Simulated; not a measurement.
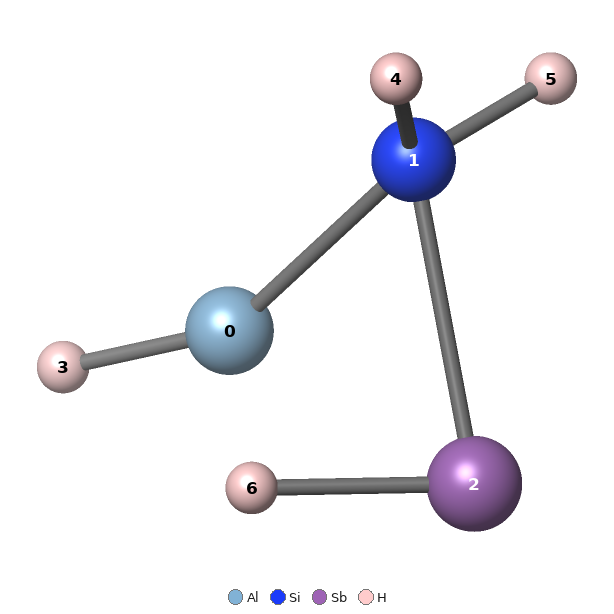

Starting geometry of the run. Atoms are numbered from 0, in the order of the input.

Input:

```yaml
crystal:
  periodic: [false, false, false]
  atoms:
    - {symbol: Al, position_ang: [-0.895048, -0.711208, -0.620087]}
    - {symbol: Si, position_ang: [0.193797, 1.109467, 0.398386]}
    - {symbol: Sb, position_ang: [1.689000, -0.852287, -0.513614]}
    - {symbol: H, position_ang: [-2.159168, -1.575881, -0.997185]}
    - {symbol: H, position_ang: [0.353260, 1.488703, 1.828341]}
    - {symbol: H, position_ang: [0.463341, 2.284626, -0.470903]}
    - {symbol: H, position_ang: [0.416019, -1.811420, 0.329262]}
basis:
  gaussian: {orbitals: def2-SVP}
hamiltonian: {xc: {name: revPBE}}
md: {timestep: 1 fs, n_steps: 50, ensemble: nvt_langevin, temperature: 1000, initial_velocities: maxwell_boltzmann, friction: 0.01, seed: 847}
```

Command:

```sh
dft run in.yaml --threads 2 --pin off --events-out ev --progress --plain --max-ram 4352MiB
```

Output (its end):

```
mean field -21069.88123640 eV, -774.3038537592 hartree, gradient 1.0e-5 eV, S^2 0.000000; 1 other end points of the search recorded, 0 dependent functions left out
the calculation of the forces begins
reference -21069.88128366 eV, -774.3038554961 hartree; 27, 27 occupied and 55, 55 virtual orbitals, 937 factors
md step    50: t =    50.00 fs  T =   637.4 K  F+E_penalty+E_count = -21069.88123640 eV  E_kin = 0.576761 eV  (27 SCF iters)
Total energy: -21069.88128366 eV, -774.3038554961 hartree
Atom 0 at    -0.824018    -0.610863    -0.868233 Å, force    -0.442988    -0.287278    -0.169632 eV/Å
Atom 1 at    -0.041799     1.147258     0.547744 Å, force     0.149647     0.245687    -1.185165 eV/Å
Atom 2 at     1.789442    -0.889386    -0.601632 Å, force    -0.591036     0.637073     0.475928 eV/Å
Atom 3 at    -2.137720    -1.345776    -1.522088 Å, force     0.373499     0.115963     0.175387 eV/Å
Atom 4 at    -0.202653     1.284098     2.053511 Å, force     0.205281     0.200980    -0.266416 eV/Å
Atom 5 at    -0.024130     2.498566    -0.357995 Å, force     0.249754    -1.112542     1.093138 eV/Å
Atom 6 at     0.698982    -1.940636     0.388507 Å, force     0.055843     0.200119    -0.123241 eV/Å
Dipole moment:    -0.036426    -0.018447    -0.076362 e Å
```

The calculation finished and met its thresholds.

Run time: the run behind this (7 atoms in its input) took 50 s (wall time) on 2 threads of AMD EPYC 7B13. The host was shared, so the time is rough. The program was a development build.
